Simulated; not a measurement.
# The puckered SnSe bilayer (AB) under a gate

Wanted: Fermi level and gate voltage of the puckered SnSe bilayer (AB) as it is charged.

Main program and level: unnamed code; plane-wave DFT, PBE-D3(BJ), built-in PAW, in the first sound run; inputs show where later runs differ.

### 1. Set-up

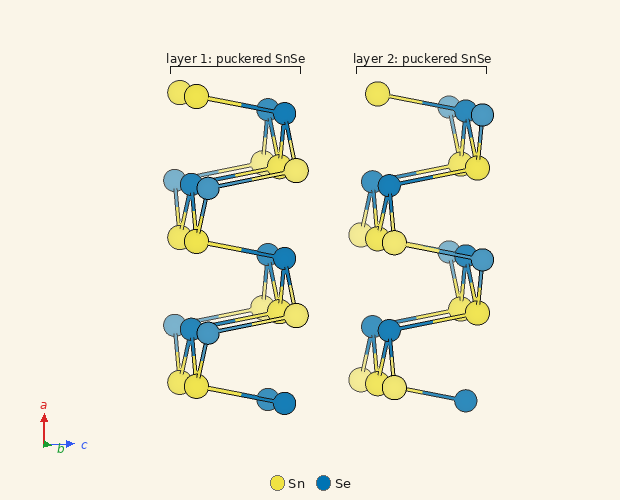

The starting structure, seen from the side, with the c axis across the page (tin yellow, selenium blue). 2×1×1 cells are drawn. Some periodic images of atoms are drawn too.

The cell holds 8 atoms: 4 Sn and 4 Se. Cell: a = 4.400 Å, b = 4.290 Å, c = 48.187 Å, α = 90.0°, β = 90.0°, γ = 90.0°. Regions: layer 1: puckered SnSe, 4 atoms (2 Sn and 2 Se); layer 2: puckered SnSe, 4 atoms (2 Sn and 2 Se). Vacuum lies along c.

### 2. Relaxation

The starting cell is a guess, so the in-plane lattice and the atoms are relaxed first, with the slab cut off from its images along the normal.

input.yaml reads:

```yaml
crystal:
  lattice:
    - [4.4, 0.0, 0.0]
    - [0.0, 4.29, 0.0]
    - [0.0, 0.0, 48.1871999996]
  atoms:
    - { symbol: Sn, position: [0.06, 0.0, 0.4108974998] }
    - { symbol: Se, position: [0.44, 0.5, 0.4129727397] }
    - { symbol: Se, position: [0.94, 0.0, 0.4667961616] }
    - { symbol: Sn, position: [0.56, 0.5, 0.4688714015] }
    - { symbol: Sn, position: [0.06, 0.5, 0.5311285985] }
    - { symbol: Se, position: [0.44, 0.0, 0.5332038384] }
    - { symbol: Se, position: [0.94, 0.5, 0.5870272603] }
    - { symbol: Sn, position: [0.56, 0.0, 0.5891025002] }
  periodic: [true, true, false]
kpoints:
  mp_grid: { grid: [8, 8, 1] }
hamiltonian:
  xc: pbe
  dispersion: d3bj
scf:
  occupations: { method: fermi_dirac, width: 0.05 }
  convergence: { dr2_threshold: 1.0e-09 }
relax:
  f_tol: 0.004
  max_steps: 90
  cell: {}
output:
  write_potential: true
  write_density: true
  volumetric_format: npy
```

On the command line:

```
$ dft run input.yaml --threads 4 --pin off --max-ram 16384MiB --backend cpu --events-out ev --progress --plain --runs-dir out
```

Numbers of over 12 decimals in the logs are rounded to 6 here.

The log of the run:

```text
Warning: relax.cell: scf.convergence.dr2_threshold = 1e-9 eV is looser than the 2.31559201446e-10 eV advised for a relaxation that steers and ends on the stress (1e-10 eV for each atom of the cell: 8, times the square of relax.cell.stress_2d_tol = 0.05 N/m over 18.6 Å (the atoms' height at the walk's start and 5 Å past either face), 2.690e-2 GPa, over a crystal's default 0.05). What an SCF threshold leaves in a stress goes as its square root, and in the free energy as the threshold itself, and one threshold admits the most on a small cell: [figures from the program's tests cut] Set scf.convergence.dr2_threshold to 2.31559201446e-10 eV or tighter. [rest of the remark cut]
Engine: dft, aarch64-unknown-linux-gnu
Pseudopotentials: kind: paw
Pseudopotential: Sn, paw, valence charge 14, recommended cutoff 420 eV (normal), Sn.paw
Pseudopotential: Se, paw, valence charge 16, recommended cutoff 420 eV (normal), Se.paw
Functional definition: PBE
  parameter kappa = 0.804
  parameter beta = 0.066725
  exchange = pbe_x(kappa = kappa, mu = beta*pi^2/3)
  correlation = pbe_c(beta = beta)
Crystal: 8 atoms, lattice volume = 909.582 Å³
Basis set: ecut = 420 eV, 17829 PW (Γ), exchange–correlation on 60×60×648 points (8 copies of the dense FFT grid, shifted against one another)
Bands: 72, of which v1, the nominal top of the filled ones, is band 60 counted from 1 (59 counted from 0)
Symmetry: 4 space group operations
Space group: Pmc21 (ITA 26), of the structure as read, at distance tolerance 9.7e-5 Å
k-points: 25 of 64 (time reversal used)
Non-local potential: Sn, projectors of the file, l = 0: 2, l = 1: 2, l = 2: 2, l = 3: 2
Non-local potential: Se, projectors of the file, l = 0: 2, l = 1: 2, l = 2: 3, l = 3: 1
PAW form: soft (Blöchl's): semilocal exchange-correlation on the pseudo side does not see the compensation charge
PAW one-centre angular grid: Sn, 590 points (default); XC on 64 Gauss nodes
PAW one-centre angular grid: Se, 590 points (default); XC on 64 Gauss nodes
Initial density: superposition of atomic densities (neutral atoms: chi_scale 0, normalization atom), corrected by the library's trained network
Initial wavefunctions: pseudopotential atomic-orbital guess
Functional: x = pbe(κ = 0.804, μ = 0.219515), c = pbe(β = 0.066725)
SCF iter   1: F=—  HF=-45978.491387 eV  |F-HF|=—  |Δ(HF+E_count)|=         —  Δρ=8.64e-4  dr2=3.20e-2  ethr=1.77e-3  ⟨swp⟩=11.8  Hψ=9205  notcnv=0  defer=20
preconditioner: auto → Resta (q_TF=auto, 1.947 Å⁻¹)  ε∞=1.4  [insulator: Δε(μ)=1.137 eV  Ē_g=16.584 eV  σ=0.050 eV  W_gap=1.00  n_scr=108 (ndim 8)  ℏωp=11.0 eV  f_vac=0.738  D(μ)=0.00/eV (n_scr^D=0)  ε∞_Penn≈1.4  vacuum switching on, ρ_ref=2.0e-2 e/Å³]
SCF iter   2: F=—  HF=-45978.494340 eV  |F-HF|=—  |Δ(HF+E_count)|=   2.95e-3  Δρ=9.20e-4  dr2=1.06e-1  ethr=2.67e-5  ⟨swp⟩=4.2  Hψ=4129  notcnv=0  defer=108
SCF iter   3: F=—  HF=-45978.482617 eV  |F-HF|=—  |Δ(HF+E_count)|=   1.17e-2  Δρ=3.56e-4  dr2=3.16e-3  ethr=2.67e-5  ⟨swp⟩=2.4  Hψ=2193  notcnv=0  defer=108
SCF iter   4: F=—  HF=-45978.482783 eV  |F-HF|=—  |Δ(HF+E_count)|=   1.66e-4  Δρ=1.38e-4  dr2=1.70e-4  ethr=2.63e-6  ⟨swp⟩=3.1  Hψ=2699  notcnv=0  defer=108
SCF iter   5: F=—  HF=-45978.482955 eV  |F-HF|=—  |Δ(HF+E_count)|=   1.72e-4  Δρ=4.55e-5  dr2=1.81e-5  ethr=1.41e-7  ⟨swp⟩=3.0  Hψ=2950  notcnv=0  defer=108
SCF iter   6: F=—  HF=-45978.482902 eV  |F-HF|=—  |Δ(HF+E_count)|=   5.24e-5  Δρ=1.59e-5  dr2=2.43e-6  ethr=1.51e-8  ⟨swp⟩=3.0  Hψ=3012  notcnv=0  defer=108
SCF iter   7: F=—  HF=-45978.482956 eV  |F-HF|=—  |Δ(HF+E_count)|=   5.35e-5  Δρ=5.41e-6  dr2=3.67e-7  ethr=2.02e-9  ⟨swp⟩=3.0  Hψ=3174  notcnv=0  defer=108
SCF iter   8: F=—  HF=-45978.482956 eV  |F-HF|=—  |Δ(HF+E_count)|=   1.51e-7  Δρ=1.67e-6  dr2=2.76e-8  ethr=3.06e-10  ⟨swp⟩=3.0  Hψ=3111  notcnv=0  defer=108
SCF iter   9: F=—  HF=-45978.482956 eV  |F-HF|=—  |Δ(HF+E_count)|=   3.61e-8  Δρ=4.52e-7  dr2=2.68e-9  ethr=2.30e-11  ⟨swp⟩=3.0  Hψ=3101  notcnv=0  defer=108
SCF iter  10: F=-45978.482956 eV  HF=-45978.482956 eV  |F-HF|=3.19e-9  |Δ(HF+E_count)|=   4.28e-9  Δρ=1.32e-7  dr2=1.25e-10  ethr=1.00e-12  ⟨swp⟩=11.2  Hψ=11685  notcnv=0
SCF 1 converged in 10 iterations: F = -45978.482956 eV  dr2 = 1.25e-10
  greatest PAW one-centre occupation: 1.000 electrons in one spin orbital (limit 2), on the Se atom at site 5 (counted from 0), in its partial waves of l = 2
relax step   1: F+E_penalty+E_count = -45978.48295587 eV  Δ(F+E_penalty+E_count) = +0.000e0 eV  max|allowed force component| = 7.064e-1 eV/Å  Δτ_max = 0.0000 Å  P = +3.352 N/m  Ω = 909.582 Å³  fix = [c, alpha, beta]  reactions: c +0.000 N/m  (10 SCF iters, accepted)
Crystal: 8 atoms, lattice volume = 910.525 Å³
Basis set: ecut = 420 eV, 17825 PW (Γ), exchange–correlation on 60×60×648 points (8 copies of the dense FFT grid, shifted against one another)
Initial density: handed on by an earlier stage of this run
Initial wavefunctions: those handed on with the density
iter 1 solved again at ethr=1.76e-4 eV; its pass at ethr=3.10e-3 eV (dr2=2.11e-1 eV) is discarded
SCF iter   1: F=—  HF=-45978.788859 eV  |F-HF|=—  |Δ(HF+E_count)|=         —  Δρ=3.75e-3  dr2=2.12e-1  ethr=1.76e-4  ⟨swp⟩=3.9  Hψ=9874  notcnv=0
preconditioner: auto → Resta (q_TF=auto, 1.946 Å⁻¹)  ε∞=1.5  [insulator: Δε(μ)=0.896 eV  Ē_g=16.358 eV  σ=0.050 eV  W_gap=1.00  n_scr=108 (ndim 8)  ℏωp=11.0 eV  f_vac=0.737  D(μ)=0.00/eV (n_scr^D=0)  ε∞_Penn≈1.5  vacuum switching on, ρ_ref=1.9e-2 e/Å³]
SCF iter   2: F=—  HF=-45978.743811 eV  |F-HF|=—  |Δ(HF+E_count)|=   4.50e-2  Δρ=2.00e-3  dr2=3.92e-2  ethr=1.76e-4  ⟨swp⟩=4.8  Hψ=3549  notcnv=0
SCF iter   3: F=—  HF=-45978.743237 eV  |F-HF|=—  |Δ(HF+E_count)|=   5.74e-4  Δρ=9.74e-4  dr2=3.31e-2  ethr=3.27e-5  ⟨swp⟩=4.1  Hψ=3776  notcnv=0  defer=10
SCF iter   4: F=—  HF=-45978.745884 eV  |F-HF|=—  |Δ(HF+E_count)|=   2.65e-3  Δρ=6.82e-4  dr2=5.21e-2  ethr=2.76e-5  ⟨swp⟩=3.2  Hψ=2627  notcnv=0  defer=42
SCF iter   5: F=—  HF=-45978.741126 eV  |F-HF|=—  |Δ(HF+E_count)|=   4.76e-3  Δρ=2.96e-4  dr2=7.47e-3  ethr=2.76e-5  ⟨swp⟩=2.2  Hψ=2147  notcnv=0  defer=44
SCF iter   6: F=—  HF=-45978.740412 eV  |F-HF|=—  |Δ(HF+E_count)|=   7.14e-4  Δρ=8.68e-5  dr2=4.58e-4  ethr=6.22e-6  ⟨swp⟩=2.4  Hψ=2164  notcnv=0  defer=44
SCF iter   7: F=—  HF=-45978.740379 eV  |F-HF|=—  |Δ(HF+E_count)|=   3.28e-5  Δρ=1.98e-5  dr2=1.05e-5  ethr=3.82e-7  ⟨swp⟩=2.6  Hψ=2329  notcnv=0  defer=44
SCF iter   8: F=—  HF=-45978.740334 eV  |F-HF|=—  |Δ(HF+E_count)|=   4.50e-5  Δρ=4.38e-6  dr2=3.04e-7  ethr=8.75e-9  ⟨swp⟩=3.0  Hψ=3111  notcnv=0  defer=39
[...]
SCF iter   7: F=—  HF=-45978.789877 eV  |F-HF|=—  |Δ(HF+E_count)|=   5.20e-5  Δρ=4.33e-6  dr2=1.04e-7  ethr=4.13e-9  ⟨swp⟩=3.0  Hψ=2820  notcnv=0  defer=1
SCF iter   8: F=—  HF=-45978.789877 eV  |F-HF|=—  |Δ(HF+E_count)|=   9.46e-8  Δρ=8.81e-7  dr2=1.15e-8  ethr=8.70e-11  ⟨swp⟩=3.2  Hψ=3593  notcnv=0  defer=1
SCF iter   9: F=—  HF=-45978.789877 eV  |F-HF|=—  |Δ(HF+E_count)|=  7.57e-10  Δρ=2.79e-7  dr2=1.14e-9  ethr=9.54e-12  ⟨swp⟩=2.8  Hψ=3454  notcnv=0  defer=1
SCF iter  10: F=-45978.789877 eV  HF=-45978.789877 eV  |F-HF|=6.77e-10  |Δ(HF+E_count)|=  1.46e-10  Δρ=8.68e-8  dr2=9.14e-11  ethr=1.00e-12  ⟨swp⟩=11.1  Hψ=11063  notcnv=0
SCF 3 converged in 10 iterations: F = -45978.789877 eV  dr2 = 9.14e-11
relax step   3: F+E_penalty+E_count = -45978.78987725 eV  Δ(F+E_penalty+E_count) = -4.954e-2 eV  max|allowed force component| = 3.823e-2 eV/Å  Δτ_max = 0.0660 Å  P = -0.325 N/m  Ω = 904.930 Å³  energy of the carried Pulay correction = +1.957e-4 eV  fix = [c, alpha, beta]  reactions: c +0.000 N/m  (10 SCF iters, accepted)
[...]
relax step   4: F+E_penalty+E_count = -45978.78226191 eV  Δ(F+E_penalty+E_count) = +7.615e-3 eV  max|allowed force component| = 6.827e-2 eV/Å  Δτ_max = 0.0876 Å  P = +0.171 N/m  Ω = 902.224 Å³  energy of the carried Pulay correction = +3.100e-4 eV  fix = [c, alpha, beta]  (10 SCF iters, rejected (line search))
[...]
relax step   5: F+E_penalty+E_count = -45978.79193771 eV  Δ(F+E_penalty+E_count) = -2.060e-3 eV  max|allowed force component| = 1.353e-2 eV/Å  Δτ_max = 0.0226 Å  P = +0.100 N/m  Ω = 895.701 Å³  energy of the carried Pulay correction = +5.869e-4 eV  fix = [c, alpha, beta]  reactions: c +0.000 N/m  (9 SCF iters, accepted)
[...]
relax step   6: F+E_penalty+E_count = -45978.79238203 eV  Δ(F+E_penalty+E_count) = -4.443e-4 eV  max|allowed force component| = 9.929e-3 eV/Å  Δτ_max = 0.0055 Å  P = +0.003 N/m  Ω = 897.690 Å³  energy of the carried Pulay correction = +5.023e-4 eV  fix = [c, alpha, beta]  reactions: c +0.000 N/m  (7 SCF iters, accepted)
[...]
relax step   7: F+E_penalty+E_count = -45978.79243525 eV  Δ(F+E_penalty+E_count) = -5.322e-5 eV  max|allowed force component| = 1.720e-3 eV/Å  Δτ_max = 0.0024 Å  P = +0.003 N/m  Ω = 897.466 Å³  energy of the carried Pulay correction = +5.118e-4 eV  fix = [c, alpha, beta]  reactions: c +0.000 N/m  (7 SCF iters, accepted)
Initial wavefunctions: pseudopotential atomic-orbital guess (no wavefunctions were taken with the density)
iter 1 solved again at ethr=1.15e-6 eV; its pass at ethr=3.10e-3 eV (dr2=1.38e-3 eV) is discarded
SCF iter   1: F=—  HF=-45978.792041 eV  |F-HF|=—  |Δ(HF+E_count)|=         —  Δρ=5.98e-6  dr2=6.57e-8  ethr=1.15e-6  ⟨swp⟩=5.2  Hψ=14787  notcnv=0
eigensolver tolerance schedule: the retry pair's looser diagonalisation over-reported the residual by 21030.17 of it (diagonalisation noise at an unbounded share of the residual, at the tolerance the schedule requests for it); recorded, not acted on — ethr = c·dr2/N_el stays at c = 1.0e-1
SCF iter   2: F=—  HF=-45978.791991 eV  |F-HF|=—  |Δ(HF+E_count)|=   4.99e-5  Δρ=3.91e-6  dr2=4.59e-8  ethr=5.48e-11  ⟨swp⟩=6.0  Hψ=6489  notcnv=0
SCF iter   3: F=—  HF=-45978.791991 eV  |F-HF|=—  |Δ(HF+E_count)|=   1.55e-8  Δρ=1.50e-6  dr2=7.87e-9  ethr=3.83e-11  ⟨swp⟩=2.6  Hψ=2880  notcnv=0
SCF iter   4: F=—  HF=-45978.791991 eV  |F-HF|=—  |Δ(HF+E_count)|=   1.13e-8  Δρ=5.80e-7  dr2=1.50e-8  ethr=6.56e-12  ⟨swp⟩=3.0  Hψ=3244  notcnv=0
SCF iter   5: F=—  HF=-45978.791991 eV  |F-HF|=—  |Δ(HF+E_count)|=   1.72e-9  Δρ=3.97e-7  dr2=3.62e-9  ethr=6.56e-12  ⟨swp⟩=2.8  Hψ=2275  notcnv=0
SCF iter   6: F=-45978.791991 eV  HF=-45978.791991 eV  |F-HF|=1.75e-10  |Δ(HF+E_count)|=  6.69e-10  Δρ=1.54e-7  dr2=1.65e-10  ethr=1.00e-12  ⟨swp⟩=12.6  Hψ=13697  notcnv=0
SCF 8 converged in 6 iterations: F = -45978.791991 eV  dr2 = 1.65e-10
relax step   8: F+E_penalty+E_count = -45978.79199097 eV  Δ(F+E_penalty+E_count) = +4.443e-4 eV  max|allowed force component| = 1.682e-3 eV/Å  Δτ_max = 0.0000 Å  P = -0.001 N/m  Ω = 897.466 Å³  fix = [c, alpha, beta]  reactions: c +0.000 N/m  stress off target by 7.86e-3 N/m on what of the cell is left free  SCF on the basis re-selected at this cell (its energy is not comparable with the rows above)  (6 SCF iters)
basis re-selected at this cell: Δ(F+E_penalty+E_count) = +4.443e-4 eV, ΔP = -0.004 N/m vs the last step (what re-selecting the basis moved, of the pressure what is left beyond the Pulay correction that the steps carried, after the strain that the cell walked since its last selection, with what the two solves' SCF thresholds leave and, on support functions, any second-order correction that the steps lacked; it is no m [...]
SCF converged after 6 iterations
Free energy (F): -45978.791991 eV
Harris-Foulkes:  -45978.791991 eV  (|F-HF|=1.75e-10)
Internal energy: -45978.791983 eV  (E = F + TS)
E sigma→0 (E₀):  -45978.791987 eV
Entropy (-TS):   -0.000008 eV (-0.001 meV/atom)
Fermi energy:    -3.960950 eV
--- Per-component energies (eV) ---
  E_band       = -3471.636430
  E_kinetic    = 1214.289652
  E_local      = -597924.425733  (includes V_loc(G=0)·N_el)
  E_nonlocal   = -2514.167083
  E_hartree    = 298528.353467
  E_xc         = -1949.112514
  E_vxc        = -777.889508  (∫ρ·V_xc dr)
  E_paw        = -24178.688029  (= ΣΔE_a)
  E_vpaw       = -526.148339  (= ΣTr[D̂ρ^β])
  E_aug_tail   = -0.002366  (compensation charges beyond the density's cutoff)
  E_ewald      = 280847.326913
  E_disp       = -2.366290  (pairwise vdW)
  E_smearing   = -0.000008  (= −TS)
  E_closure    = 0.000000  (closes the sum)
  Σ components = -45978.791991   (vs F -45978.791991, Δ=0.00e0)
--- Forces (eV/Å), atoms counted from 1 ---
  atom   1  Sn     0.00019581     0.00000000     0.00085218
  atom   2  Se    -0.00007278     0.00000000    -0.00120388
  atom   3  Se     0.00084250     0.00000000     0.00156053
  atom   4  Sn    -0.00096574     0.00000000    -0.00168250
  atom   5  Sn    -0.00096574     0.00000000     0.00168250
  atom   6  Se     0.00084250     0.00000000    -0.00156053
  atom   7  Se    -0.00007278     0.00000000     0.00120388
  atom   8  Sn     0.00019581     0.00000000    -0.00085218
  max |Σ_I F_I| component: 4.25e-7 eV/Å
--- 2D stress c σ (N/m, compression-positive) ---
        0.005568       0.000000       0.000000
        0.000000      -0.007860       0.000000
        0.000000       0.000000       0.000000
  P = ½ c Tr σ = -0.0011 N/m
--- Band table (eV; the first three rows and the last of 25) ---
  k-point 0: bands = [... 56 lower, -6.0615, -6.0517, -4.8776, -4.7862, -3.3238, -1.7454, -1.4431, -1.2098, ... 8 higher]
  k-point 1: bands = [... 56 lower, -5.9101, -5.8084, -4.8924, -4.8627, -3.2564, -1.7204, -1.4326, -1.2984, ... 8 higher]
  k-point 2: bands = [... 56 lower, -5.3904, -5.3485, -5.0769, -4.9645, -2.9791, -2.4600, -2.3274, -2.0026, ... 8 higher]
  k-point 24: bands = [... 56 lower, -6.0616, -6.0616, -5.9764, -5.9764, -1.5078, -1.5078, -1.3323, -1.3323, ... 8 higher]
  the weakly bound empty levels are not read free of the cell's end (no_gap_told)
--- Relaxed structure (7 steps of the walk, 6 accepted, 1 SCFs on fresh bases) ---
  F+E_penalty+E_count = -45978.79199097 eV   max|allowed force component| = 1.682e-3 eV/Å   (the final SCF, on the basis selected at the relaxed cell)
  cell:  # Å, volume = 897.4656 Å³
    - [4.392041, 0.0, 0.0]
    - [0.0, 4.240526, 0.0]
    - [0.0, 0.0, 48.1871999996]
  atoms:
    - { symbol: Sn, position: [0.031965, 0, 0.410113] }
    - { symbol: Se, position: [0.466277, 0.500000, 0.414494] }
    - { symbol: Se, position: [0.967638, 0, 0.466411] }
    - { symbol: Sn, position: [0.534120, 0.500000, 0.470968] }
    - { symbol: Sn, position: [0.034120, 0.500000, 0.529032] }
    - { symbol: Se, position: [0.467638, 0, 0.533589] }
    - { symbol: Se, position: [0.966277, 0.500000, 0.585506] }
    - { symbol: Sn, position: [0.531965, 0, 0.589887] }
```

Wall time 6.7 min (4 threads of Arm Neoverse V1, shared host); peak memory 2.2 GiB.

Relaxation path:

| step | energy less that of the first step (eV) | largest force component (eV/Å) | volume (Å³) |
| --- | --- | --- | --- |
| 1 | 0.0000 | 0.7064 | 909.58 |
| 2 | -0.2574 | 0.3858 | 910.52 |
| 3 | -0.3069 | 0.0382 | 904.93 |
| 4 | -0.2993 | 0.0683 | 902.22 |
| 5 | -0.3090 | 0.0135 | 895.70 |
| 6 | -0.3094 | 0.0099 | 897.69 |
| 7 | -0.3095 | 0.0017 | 897.47 |
| 8* | -0.3090 | 0.0017 | 897.47 |

Relaxation steps marked * repeat the geometry before them on a plane-wave basis chosen anew for their cell, so energy and pressure can jump there. Relaxation step 4 was tried and not accepted.

The run keeps the 4 symmetry operations that it works with, so distortions that break them were not tested.

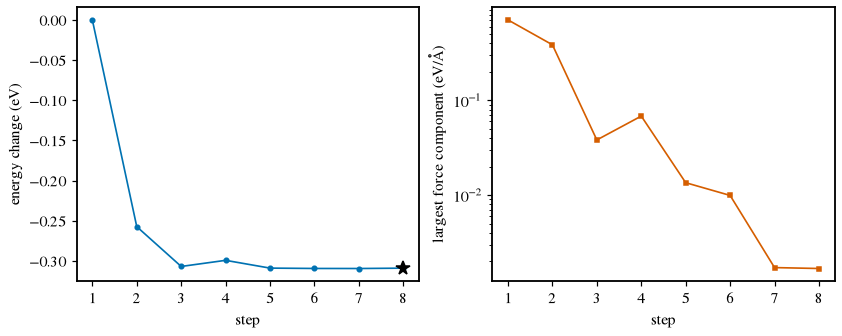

Energy and largest force along the relaxation. Stars mark steps on a basis chosen anew.

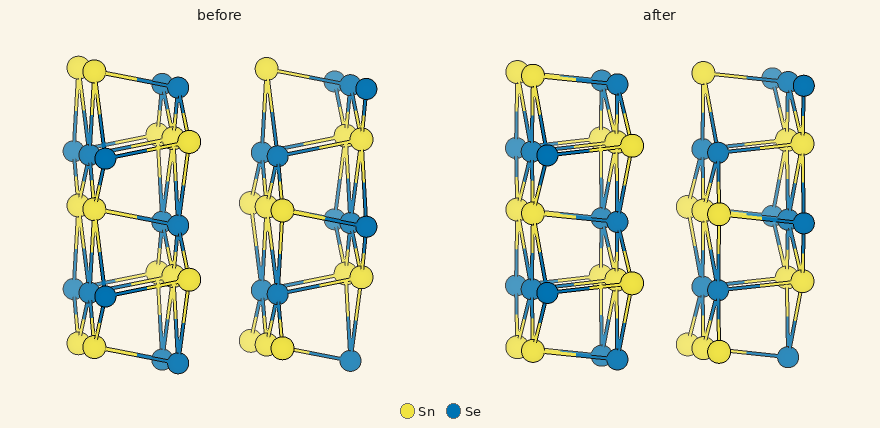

The structure before and after the relaxation, drawn at the same scale.

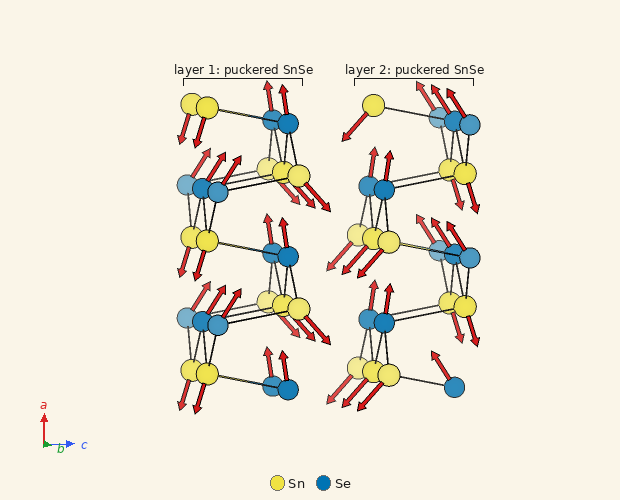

Displacements in the relaxation, exaggerated, measured against the changing cell; the longest in the cell stands for 0.15 Å. 2×1×1 cells are drawn. Some periodic images of atoms are drawn too.

| cell as run | before | after | change |
| --- | --- | --- | --- |
| a (Å) | 4.400 | 4.392 | -0.2 % |
| b (Å) | 4.290 | 4.241 | -1.2 % |

The atoms that moved most (Å, along periodic axes as changes of fractional coordinates times the final cell, across vacuum about the mean position):

| atom | dx | dy | dz | length |
| --- | --- | --- | --- | --- |
| Sn4 | -0.114 | 0.000 | 0.101 | 0.152 |
| Sn5 | -0.114 | 0.000 | -0.101 | 0.152 |
| Se7 | 0.115 | 0.000 | -0.073 | 0.137 |
| Se2 | 0.115 | 0.000 | 0.073 | 0.137 |
| Sn1 | -0.123 | 0.000 | -0.038 | 0.129 |
| Sn8 | -0.123 | 0.000 | 0.038 | 0.129 |
| Se6 | 0.121 | 0.000 | 0.019 | 0.123 |
| Se3 | 0.121 | 0.000 | -0.019 | 0.123 |

Final coordinates:

```cif
data_structure
_symmetry_space_group_name_H-M 'P 1'
_symmetry_Int_Tables_number 1
_cell_length_a 4.3920
_cell_length_b 4.2405
_cell_length_c 48.1872
_cell_angle_alpha 90.000
_cell_angle_beta 90.000
_cell_angle_gamma 90.000
_cell_volume 897.47
loop_
_atom_site_label
_atom_site_type_symbol
_atom_site_fract_x
_atom_site_fract_y
_atom_site_fract_z
_atom_site_occupancy
Sn1 Sn 0.03197 0.00000 0.41011 1
Se2 Se 0.46628 0.50000 0.41449 1
Se3 Se 0.96764 0.00000 0.46641 1
Sn4 Sn 0.53412 0.50000 0.47097 1
Sn5 Sn 0.03412 0.50000 0.52903 1
Se6 Se 0.46764 0.00000 0.53359 1
Se7 Se 0.96628 0.50000 0.58551 1
Sn8 Sn 0.53197 0.00000 0.58989 1
```

The lattice constant a goes from 4.400 to 4.392 Å.

[end of part 1 of 4]

[Logs are printed without paths, hosts, clocks, repeated set-up lines and the standing remarks that a program may print on its own settings, such as how far it seeks lower states.]

[Hosts, paths, dates, database ids (printed as entryN), source tags and the programs' standing remarks are cut or masked in the printed files.]

[Maps of the electrostatic potential energy from the program leave out the sawtooth potential of an applied field or a dipole correction, so their vacuum need not be flat; planar profiles and work functions include it.]
